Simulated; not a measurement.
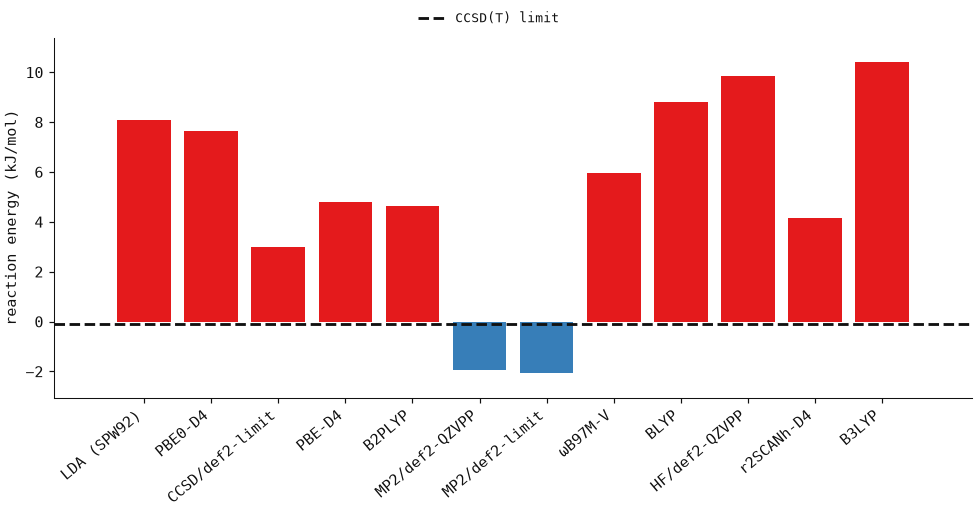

Electronic reaction energy of CH₃F₃Sn ([CH3][Sn]([F])([F])[F]) + C₂H₇N (CNC) → C₂H₆F₃NSn (C[N](C)[Sn]([F])([F])[F]) + CH₄ (C) (SMILES in brackets) at several levels (functionals in def2-TZVPP unless a basis is named), isolated molecules at PBE0-D4 triple-zeta geometries, minima by their frequencies, no zero-point or thermal terms. The line is frozen-core CCSD(T) at the basis limit (MP2 extrapolated from triple and quadruple zeta, plus CCSD(T) less MP2 in a smaller set). B2PLYP holds a correlation term that converges slowly with the basis, so part of the distance to the limit is basis error. No dispersion term is added to B2PLYP, BLYP and B3LYP. The distance of MP2/def2-QZVPP to the limit includes basis error. Core potentials past Kr.

Q: Which level comes closest to the line (CCSD(T) limit), and which misses most?

A: Closest MP2/def2-QZVPP (−1.9 kJ/mol), against −0.1 kJ/mol; farthest B3LYP (10.4 kJ/mol).

Q: What do zero-point energy and temperature add?

A: Zero-point change −5.5 kJ/mol; at 298.15 K and 1 bar the CCSD(T) limit plus thermal terms gives an enthalpy of reaction of −2.9 and a free energy of 4.5 kJ/mol (harmonic PBE0-D4 modes, ideal gas).

Caveats: outer-core shells are correlated without core-valence functions, which makes the correlated values less sure; spin-orbit coupling is left out, and with Sn it can shift these values.
